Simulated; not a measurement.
# BH$_{2}$Cl$_{3}$: molecular dynamics (part 2 of 3)

Continued. System: BH$_{2}$Cl$_{3}$. Method: RKS PBE/6-31G*. It belongs to a series of runs on one base structure; here: dynamics from the highest image of the converged band.

Geometry of the input (Å):
```
B  0.0157  -0.2357  0.0609
H  0.0121  0.1761  1.2894
Cl 1.5575  0.1853  -0.7055
Cl -1.5461  0.1261  -0.6948
Cl 0.0569  -2.2860  0.6855
H  0.0328  -0.8895  1.3843
```

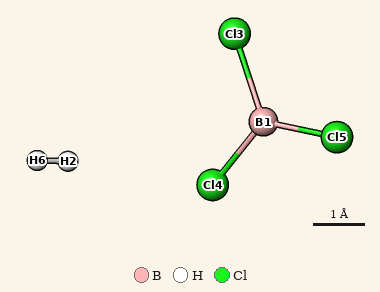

*The geometry at step 157 of the log (ball-and-stick view, seen at a tilt; atoms are numbered from 1 in the order of the input).*

### Log, continued
```
md step   109: t =    54.50 fs  T =  1839.0 K  F+E_penalty+E_count = -38260.60003568 eV  E_kin = 0.950824 eV  conserved = -38259.64921173 eV  (25 SCF iters)
md step   110: t =    55.00 fs  T =  1788.9 K  F+E_penalty+E_count = -38260.57414370 eV  E_kin = 0.924956 eV  conserved = -38259.64918801 eV  (30 SCF iters)
md step   111: t =    55.50 fs  T =  1756.7 K  F+E_penalty+E_count = -38260.55780587 eV  E_kin = 0.908268 eV  conserved = -38259.64953761 eV  (30 SCF iters)
md step   112: t =    56.00 fs  T =  1732.9 K  F+E_penalty+E_count = -38260.54589155 eV  E_kin = 0.895957 eV  conserved = -38259.64993433 eV  (29 SCF iters)
md step   113: t =    56.50 fs  T =  1706.6 K  F+E_penalty+E_count = -38260.53245737 eV  E_kin = 0.882385 eV  conserved = -38259.65007239 eV  (29 SCF iters)
md step   114: t =    57.00 fs  T =  1673.8 K  F+E_penalty+E_count = -38260.51532299 eV  E_kin = 0.865418 eV  conserved = -38259.64990460 eV  (29 SCF iters)
md step   115: t =    57.50 fs  T =  1638.9 K  F+E_penalty+E_count = -38260.49697441 eV  E_kin = 0.847394 eV  conserved = -38259.64957997 eV  (29 SCF iters)
md step   116: t =    58.00 fs  T =  1611.4 K  F+E_penalty+E_count = -38260.48242088 eV  E_kin = 0.833137 eV  conserved = -38259.64928384 eV  (30 SCF iters)
md step   117: t =    58.50 fs  T =  1599.8 K  F+E_penalty+E_count = -38260.47632104 eV  E_kin = 0.827178 eV  conserved = -38259.64914314 eV  (30 SCF iters)
md step   118: t =    59.00 fs  T =  1608.6 K  F+E_penalty+E_count = -38260.48090824 eV  E_kin = 0.831700 eV  conserved = -38259.64920824 eV  (30 SCF iters)
md step   119: t =    59.50 fs  T =  1635.6 K  F+E_penalty+E_count = -38260.49514551 eV  E_kin = 0.845690 eV  conserved = -38259.64945520 eV  (30 SCF iters)
md step   120: t =    60.00 fs  T =  1673.7 K  F+E_penalty+E_count = -38260.51512978 eV  E_kin = 0.865346 eV  conserved = -38259.64978366 eV  (29 SCF iters)
md step   121: t =    60.50 fs  T =  1713.1 K  F+E_penalty+E_count = -38260.53574941 eV  E_kin = 0.885726 eV  conserved = -38259.65002363 eV  (29 SCF iters)
md step   122: t =    61.00 fs  T =  1747.2 K  F+E_penalty+E_count = -38260.55337610 eV  E_kin = 0.903378 eV  conserved = -38259.64999845 eV  (29 SCF iters)
md step   123: t =    61.50 fs  T =  1777.1 K  F+E_penalty+E_count = -38260.56849008 eV  E_kin = 0.918818 eV  conserved = -38259.64967228 eV  (29 SCF iters)
md step   124: t =    62.00 fs  T =  1811.8 K  F+E_penalty+E_count = -38260.58602782 eV  E_kin = 0.936755 eV  conserved = -38259.64927313 eV  (29 SCF iters)
md step   125: t =    62.50 fs  T =  1862.0 K  F+E_penalty+E_count = -38260.61187232 eV  E_kin = 0.962708 eV  conserved = -38259.64916404 eV  (30 SCF iters)
md step   126: t =    63.00 fs  T =  1930.4 K  F+E_penalty+E_count = -38260.64758916 eV  E_kin = 0.998113 eV  conserved = -38259.64947636 eV  (25 SCF iters)
md step   127: t =    63.50 fs  T =  2008.7 K  F+E_penalty+E_count = -38260.68855843 eV  E_kin = 1.038600 eV  conserved = -38259.64995824 eV  (29 SCF iters)
md step   128: t =    64.00 fs  T =  2083.6 K  F+E_penalty+E_count = -38260.72757647 eV  E_kin = 1.077321 eV  conserved = -38259.65025567 eV  (29 SCF iters)
md step   129: t =    64.50 fs  T =  2146.5 K  F+E_penalty+E_count = -38260.76006273 eV  E_kin = 1.109830 eV  conserved = -38259.65023268 eV  (29 SCF iters)
md step   130: t =    65.00 fs  T =  2197.6 K  F+E_penalty+E_count = -38260.78626100 eV  E_kin = 1.136268 eV  conserved = -38259.64999267 eV  (28 SCF iters)
md step   131: t =    65.50 fs  T =  2243.8 K  F+E_penalty+E_count = -38260.80984433 eV  E_kin = 1.160123 eV  conserved = -38259.64972153 eV  (28 SCF iters)
md step   132: t =    66.00 fs  T =  2292.9 K  F+E_penalty+E_count = -38260.83507726 eV  E_kin = 1.185510 eV  conserved = -38259.64956767 eV  (28 SCF iters)
md step   133: t =    66.50 fs  T =  2349.6 K  F+E_penalty+E_count = -38260.86443217 eV  E_kin = 1.214829 eV  conserved = -38259.64960323 eV  (28 SCF iters)
md step   134: t =    67.00 fs  T =  2412.9 K  F+E_penalty+E_count = -38260.89738226 eV  E_kin = 1.247557 eV  conserved = -38259.64982552 eV  (28 SCF iters)
md step   135: t =    67.50 fs  T =  2476.2 K  F+E_penalty+E_count = -38260.93044308 eV  E_kin = 1.280286 eV  conserved = -38259.65015720 eV  (28 SCF iters)
md step   136: t =    68.00 fs  T =  2529.8 K  F+E_penalty+E_count = -38260.95846381 eV  E_kin = 1.308019 eV  conserved = -38259.65044471 eV  (28 SCF iters)
md step   137: t =    68.50 fs  T =  2565.7 K  F+E_penalty+E_count = -38260.97708808 eV  E_kin = 1.326589 eV  conserved = -38259.65049955 eV  (28 SCF iters)
md step   138: t =    69.00 fs  T =  2582.8 K  F+E_penalty+E_count = -38260.98561947 eV  E_kin = 1.335397 eV  conserved = -38259.65022269 eV  (28 SCF iters)
md step   139: t =    69.50 fs  T =  2589.0 K  F+E_penalty+E_count = -38260.98835202 eV  E_kin = 1.338594 eV  conserved = -38259.64975782 eV  (28 SCF iters)
md step   140: t =    70.00 fs  T =  2597.1 K  F+E_penalty+E_count = -38260.99226001 eV  E_kin = 1.342800 eV  conserved = -38259.64946048 eV  (28 SCF iters)
md step   141: t =    70.50 fs  T =  2615.2 K  F+E_penalty+E_count = -38261.00176336 eV  E_kin = 1.352188 eV  conserved = -38259.64957497 eV  (28 SCF iters)
md step   142: t =    71.00 fs  T =  2640.6 K  F+E_penalty+E_count = -38261.01524054 eV  E_kin = 1.365281 eV  conserved = -38259.64995953 eV  (27 SCF iters)
md step   143: t =    71.50 fs  T =  2662.8 K  F+E_penalty+E_count = -38261.02704660 eV  E_kin = 1.376795 eV  conserved = -38259.65025145 eV  (27 SCF iters)
md step   144: t =    72.00 fs  T =  2674.0 K  F+E_penalty+E_count = -38261.03277422 eV  E_kin = 1.382540 eV  conserved = -38259.65023404 eV  (25 SCF iters)
md step   145: t =    72.50 fs  T =  2674.2 K  F+E_penalty+E_count = -38261.03260265 eV  E_kin = 1.382648 eV  conserved = -38259.64995451 eV  (27 SCF iters)
md step   146: t =    73.00 fs  T =  2671.3 K  F+E_penalty+E_count = -38261.03077543 eV  E_kin = 1.381180 eV  conserved = -38259.64959583 eV  (27 SCF iters)
md step   147: t =    73.50 fs  T =  2675.9 K  F+E_penalty+E_count = -38261.03287239 eV  E_kin = 1.383542 eV  conserved = -38259.64933040 eV  (27 SCF iters)
md step   148: t =    74.00 fs  T =  2695.8 K  F+E_penalty+E_count = -38261.04307968 eV  E_kin = 1.393821 eV  conserved = -38259.64925898 eV  (27 SCF iters)
md step   149: t =    74.50 fs  T =  2733.1 K  F+E_penalty+E_count = -38261.06252853 eV  E_kin = 1.413124 eV  conserved = -38259.64940490 eV  (27 SCF iters)
md step   150: t =    75.00 fs  T =  2783.5 K  F+E_penalty+E_count = -38261.08890558 eV  E_kin = 1.439190 eV  conserved = -38259.64971549 eV  (27 SCF iters)
md step   151: t =    75.50 fs  T =  2837.8 K  F+E_penalty+E_count = -38261.11733528 eV  E_kin = 1.467275 eV  conserved = -38259.65005980 eV  (26 SCF iters)
md step   152: t =    76.00 fs  T =  2886.2 K  F+E_penalty+E_count = -38261.14251470 eV  E_kin = 1.492266 eV  conserved = -38259.65024846 eV  (27 SCF iters)
md step   153: t =    76.50 fs  T =  2923.4 K  F+E_penalty+E_count = -38261.16164087 eV  E_kin = 1.511507 eV  conserved = -38259.65013364 eV  (27 SCF iters)
md step   154: t =    77.00 fs  T =  2952.9 K  F+E_penalty+E_count = -38261.17652996 eV  E_kin = 1.526760 eV  conserved = -38259.64977009 eV  (27 SCF iters)
md step   155: t =    77.50 fs  T =  2984.6 K  F+E_penalty+E_count = -38261.19260321 eV  E_kin = 1.543135 eV  conserved = -38259.64946864 eV  (27 SCF iters)
md step   156: t =    78.00 fs  T =  3026.3 K  F+E_penalty+E_count = -38261.21424570 eV  E_kin = 1.564700 eV  conserved = -38259.64954610 eV  (27 SCF iters)
md step   157: t =    78.50 fs  T =  3075.7 K  F+E_penalty+E_count = -38261.24025812 eV  E_kin = 1.590280 eV  conserved = -38259.64997782 eV  (27 SCF iters)
md step   158: t =    79.00 fs  T =  3121.2 K  F+E_penalty+E_count = -38261.26421069 eV  E_kin = 1.613787 eV  conserved = -38259.65042324 eV  (27 SCF iters)
md step   159: t =    79.50 fs  T =  3150.2 K  F+E_penalty+E_count = -38261.27935298 eV  E_kin = 1.628767 eV  conserved = -38259.65058624 eV  (27 SCF iters)
md step   160: t =    80.00 fs  T =  3157.6 K  F+E_penalty+E_count = -38261.28306308 eV  E_kin = 1.632628 eV  conserved = -38259.65043533 eV  (27 SCF iters)
md step   161: t =    80.50 fs  T =  3147.5 K  F+E_penalty+E_count = -38261.27751690 eV  E_kin = 1.627389 eV  conserved = -38259.65012776 eV  (27 SCF iters)
md step   162: t =    81.00 fs  T =  3128.5 K  F+E_penalty+E_count = -38261.26741862 eV  E_kin = 1.617571 eV  conserved = -38259.64984720 eV  (27 SCF iters)
md step   163: t =    81.50 fs  T =  3108.9 K  F+E_penalty+E_count = -38261.25713486 eV  E_kin = 1.607418 eV  conserved = -38259.64971697 eV  (23 SCF iters)
md step   164: t =    82.00 fs  T =  3092.4 K  F+E_penalty+E_count = -38261.24868182 eV  E_kin = 1.598899 eV  conserved = -38259.64978317 eV  (27 SCF iters)
md step   165: t =    82.50 fs  T =  3077.0 K  F+E_penalty+E_count = -38261.24095350 eV  E_kin = 1.590936 eV  conserved = -38259.65001763 eV  (27 SCF iters)
md step   166: t =    83.00 fs  T =  3055.6 K  F+E_penalty+E_count = -38261.23019950 eV  E_kin = 1.579884 eV  conserved = -38259.65031519 eV  (27 SCF iters)
md step   167: t =    83.50 fs  T =  3019.6 K  F+E_penalty+E_count = -38261.21176016 eV  E_kin = 1.561258 eV  conserved = -38259.65050231 eV  (27 SCF iters)
md step   168: t =    84.00 fs  T =  2963.8 K  F+E_penalty+E_count = -38261.18280356 eV  E_kin = 1.532397 eV  conserved = -38259.65040654 eV  (27 SCF iters)
md step   169: t =    84.50 fs  T =  2891.2 K  F+E_penalty+E_count = -38261.14486956 eV  E_kin = 1.494860 eV  conserved = -38259.65000957 eV  (27 SCF iters)
md step   170: t =    85.00 fs  T =  2812.9 K  F+E_penalty+E_count = -38261.10394867 eV  E_kin = 1.454388 eV  conserved = -38259.64956074 eV  (27 SCF iters)
md step   171: t =    85.50 fs  T =  2741.1 K  F+E_penalty+E_count = -38261.06667750 eV  E_kin = 1.417256 eV  conserved = -38259.64942109 eV  (27 SCF iters)
md step   172: t =    86.00 fs  T =  2679.5 K  F+E_penalty+E_count = -38261.03510739 eV  E_kin = 1.385413 eV  conserved = -38259.64969427 eV  (27 SCF iters)
md step   173: t =    86.50 fs  T =  2620.9 K  F+E_penalty+E_count = -38261.00522958 eV  E_kin = 1.355123 eV  conserved = -38259.65010670 eV  (28 SCF iters)
md step   174: t =    87.00 fs  T =  2554.1 K  F+E_penalty+E_count = -38260.97088722 eV  E_kin = 1.320574 eV  conserved = -38259.65031304 eV  (28 SCF iters)
md step   175: t =    87.50 fs  T =  2473.1 K  F+E_penalty+E_count = -38260.92887840 eV  E_kin = 1.278679 eV  conserved = -38259.65019924 eV  (28 SCF iters)
md step   176: t =    88.00 fs  T =  2380.8 K  F+E_penalty+E_count = -38260.88083676 eV  E_kin = 1.230954 eV  conserved = -38259.64988275 eV  (28 SCF iters)
md step   177: t =    88.50 fs  T =  2286.2 K  F+E_penalty+E_count = -38260.83161089 eV  E_kin = 1.182059 eV  conserved = -38259.64955213 eV  (28 SCF iters)
md step   178: t =    89.00 fs  T =  2199.1 K  F+E_penalty+E_count = -38260.78637514 eV  E_kin = 1.137023 eV  conserved = -38259.64935190 eV  (28 SCF iters)
md step   179: t =    89.50 fs  T =  2125.5 K  F+E_penalty+E_count = -38260.74829490 eV  E_kin = 1.098945 eV  conserved = -38259.64935024 eV  (28 SCF iters)
md step   180: t =    90.00 fs  T =  2065.3 K  F+E_penalty+E_count = -38260.71738936 eV  E_kin = 1.067850 eV  conserved = -38259.64953980 eV  (25 SCF iters)
md step   181: t =    90.50 fs  T =  2013.0 K  F+E_penalty+E_count = -38260.69065107 eV  E_kin = 1.040813 eV  conserved = -38259.64983818 eV  (28 SCF iters)
md step   182: t =    91.00 fs  T =  1959.9 K  F+E_penalty+E_count = -38260.66342032 eV  E_kin = 1.013332 eV  conserved = -38259.65008789 eV  (28 SCF iters)
md step   183: t =    91.50 fs  T =  1898.9 K  F+E_penalty+E_count = -38260.63190459 eV  E_kin = 0.981802 eV  conserved = -38259.65010227 eV  (28 SCF iters)
md step   184: t =    92.00 fs  T =  1830.0 K  F+E_penalty+E_count = -38260.59600166 eV  E_kin = 0.946205 eV  conserved = -38259.64979663 eV  (28 SCF iters)
md step   185: t =    92.50 fs  T =  1762.1 K  F+E_penalty+E_count = -38260.56039881 eV  E_kin = 0.911061 eV  conserved = -38259.64933828 eV  (29 SCF iters)
md step   186: t =    93.00 fs  T =  1707.5 K  F+E_penalty+E_count = -38260.53192562 eV  E_kin = 0.882836 eV  conserved = -38259.64908968 eV  (29 SCF iters)
md step   187: t =    93.50 fs  T =  1672.9 K  F+E_penalty+E_count = -38260.51424613 eV  E_kin = 0.864979 eV  conserved = -38259.64926676 eV  (29 SCF iters)
md step   188: t =    94.00 fs  T =  1653.8 K  F+E_penalty+E_count = -38260.50477691 eV  E_kin = 0.855083 eV  conserved = -38259.64969413 eV  (30 SCF iters)
md step   189: t =    94.50 fs  T =  1638.5 K  F+E_penalty+E_count = -38260.49718668 eV  E_kin = 0.847181 eV  conserved = -38259.65000600 eV  (29 SCF iters)
md step   190: t =    95.00 fs  T =  1618.3 K  F+E_penalty+E_count = -38260.48672951 eV  E_kin = 0.836726 eV  conserved = -38259.65000335 eV  (28 SCF iters)
md step   191: t =    95.50 fs  T =  1592.9 K  F+E_penalty+E_count = -38260.47334093 eV  E_kin = 0.823593 eV  conserved = -38259.64974778 eV  (28 SCF iters)
md step   192: t =    96.00 fs  T =  1569.5 K  F+E_penalty+E_count = -38260.46089558 eV  E_kin = 0.811473 eV  conserved = -38259.64942287 eV  (29 SCF iters)
md step   193: t =    96.50 fs  T =  1557.4 K  F+E_penalty+E_count = -38260.45445649 eV  E_kin = 0.805263 eV  conserved = -38259.64919331 eV  (29 SCF iters)
md step   194: t =    97.00 fs  T =  1563.7 K  F+E_penalty+E_count = -38260.45765363 eV  E_kin = 0.808503 eV  conserved = -38259.64915094 eV  (29 SCF iters)
md step   195: t =    97.50 fs  T =  1589.5 K  F+E_penalty+E_count = -38260.47116082 eV  E_kin = 0.821849 eV  conserved = -38259.64931143 eV  (29 SCF iters)
md step   196: t =    98.00 fs  T =  1630.1 K  F+E_penalty+E_count = -38260.49243023 eV  E_kin = 0.842814 eV  conserved = -38259.64961601 eV  (29 SCF iters)
md step   197: t =    98.50 fs  T =  1676.4 K  F+E_penalty+E_count = -38260.51667937 eV  E_kin = 0.866751 eV  conserved = -38259.64992865 eV  (28 SCF iters)
md step   198: t =    99.00 fs  T =  1719.5 K  F+E_penalty+E_count = -38260.53909826 eV  E_kin = 0.889036 eV  conserved = -38259.65006176 eV  (25 SCF iters)
md step   199: t =    99.50 fs  T =  1755.9 K  F+E_penalty+E_count = -38260.55774161 eV  E_kin = 0.907860 eV  conserved = -38259.64988144 eV  (28 SCF iters)
these checks for a lower state are left out or cut short: starts, cluster_reference, orbital_swaps, neighbouring_geometries, increment
914 factors; their error is unknown
mean field -38260.57542238 eV, -1406.0502128232 hartree, gradient 8.8e-6 eV, S^2 0.000000; 0 other end points of the search recorded, 0 dependent functions left out
the calculation of the forces begins
reference -38260.57545669 eV, -1406.0502140840 hartree; 29, 29 occupied and 47, 47 virtual orbitals, 914 factors
914 factors; their error is unknown
mean field evaluation 1600: about -38260.6159 eV, gradient 1.8e-1 eV
mean field -38260.57542238 eV, -1406.0502128232 hartree, gradient 9.1e-6 eV, S^2 0.000000; 1 other end points of the search recorded, 0 dependent functions left out
the calculation of the forces begins
reference -38260.57545669 eV, -1406.0502140840 hartree; 29, 29 occupied and 47, 47 virtual orbitals, 914 factors
md step   200: t =   100.00 fs  T =  1790.9 K  F+E_penalty+E_count = -38260.57542238 eV  E_kin = 0.925954 eV  conserved = -38259.64946859 eV  (25 SCF iters)
```

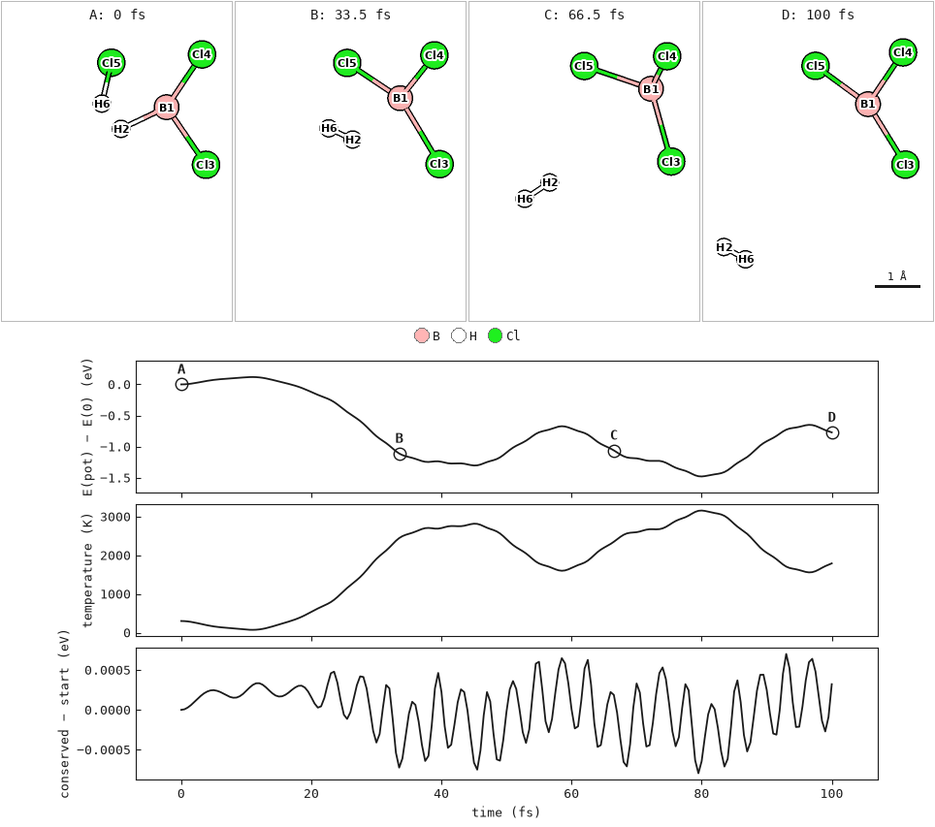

*Frames of the molecular dynamics (ball-and-stick, seen at a tilt) above the curves, on which the letters mark them.*

The trajectory kept here has 201 frames over 100 fs. The temperature starts at 300 K, ranges from 72 to 3158 K and averages 2269 K over the second half. The potential energy ends 0.771 eV below its first value. The conserved quantity stays within 0.0015 eV. After an unweighted best fit of the last frame on the first, the root-mean-square displacement is 2.97 Å.

```
Total energy: -38260.57545669 eV, -1406.0502140840 hartree
Atom 0 at     0.058388    -0.473792    -0.036599 Å, force    -1.151533    -2.824621    -1.809462 eV/Å
Atom 1 at    -0.749167     4.179258     5.400451 Å, force     0.065358    -0.943183     0.345572 eV/Å
Atom 2 at     1.585873     0.081885    -0.699554 Å, force    -0.471530     0.522770     0.627430 eV/Å
Atom 3 at    -1.592450     0.074511    -0.688730 Å, force     1.829562    -0.126649     1.178522 eV/Å
Atom 4 at     0.107013    -2.335672     0.479154 Å, force    -0.206511     2.428585     0.003490 eV/Å
Atom 5 at    -0.796263     4.857885     5.152140 Å, force    -0.065346     0.943098    -0.345553 eV/Å
Dipole moment:     0.083845     0.196049     0.009634 e Å
```

### Trajectory as extended XYZ (Å, eV, eV/Å), 32 of the 201 frames kept, from step=0 to step=200
```
6
Properties=species:S:1:pos:R:3:forces:R:3 step=0 time_fs=0.0 energy=-38259.80490 temperature=300.0
B     0.0157   -0.2357    0.0609    0.0004  -0.0014  -0.0011
H     0.0121    0.1761    1.2894   -0.0001   0.0005   0.0012
Cl    1.5575    0.1853   -0.7055    0.0000  -0.0002   0.0002
Cl   -1.5461    0.1261   -0.6948   -0.0003   0.0001   0.0001
Cl    0.0569   -2.2860    0.6855    0.0002   0.0013  -0.0002
H     0.0328   -0.8895    1.3843   -0.0002  -0.0004  -0.0002
6
Properties=species:S:1:pos:R:3:forces:R:3 step=6 time_fs=3.0 energy=-38259.76651 temperature=226.1
B    -0.0016   -0.2339    0.0808    0.7270   0.0624  -0.0832
H     0.0944    0.2135    1.3407   -0.2607  -0.3803  -0.4698
Cl    1.5619    0.1881   -0.7088   -0.3942  -0.0886   0.1686
Cl   -1.5457    0.1232   -0.6975   -0.0227   0.0585   0.1879
Cl    0.0536   -2.2885    0.6841   -0.0124   0.2101  -0.0313
H     0.0795   -0.8558    1.3766   -0.0370   0.1378   0.2278
6
Properties=species:S:1:pos:R:3:forces:R:3 step=13 time_fs=6.5 energy=-38259.71726 temperature=130.9
B    -0.0144   -0.2315    0.1027    1.2096  -0.3002  -0.5953
H     0.1620    0.2194    1.3542   -0.4142  -0.2702  -0.3251
Cl    1.5659    0.1911   -0.7122   -0.6868  -0.1242   0.3275
Cl   -1.5453    0.1200   -0.6999    0.0034   0.1258   0.3849
Cl    0.0498   -2.2907    0.6825   -0.0133   0.4691  -0.0363
H     0.1295   -0.8028    1.3912   -0.0987   0.0996   0.2442
6
Properties=species:S:1:pos:R:3:forces:R:3 step=19 time_fs=9.5 energy=-38259.69381 temperature=85.5
B    -0.0152   -0.2320    0.1164    1.2178  -0.8894  -1.2048
H     0.1832    0.2016    1.3372   -0.3432   0.2966   0.2239
Cl    1.5675    0.1933   -0.7142   -0.7926  -0.1135   0.4328
Cl   -1.5449    0.1175   -0.7010    0.1054   0.1642   0.5414
Cl    0.0465   -2.2913    0.6810    0.0005   0.6661  -0.0446
H     0.1632   -0.7490    1.4253   -0.1879  -0.1241   0.0513
```

Time and hardware: the PBE/6-31G* dynamics run behind this (6 atoms in its input) took 7.5 min on one thread of Arm Neoverse V1, with a peak memory of 0.13 GiB. Command: `dft run input.yaml --threads 1 --pin off --max-ram 2048MiB --backend cpu --events-out ev --progress --plain --runs-dir out`. The host was shared, so the time is rough. The program was a development build.
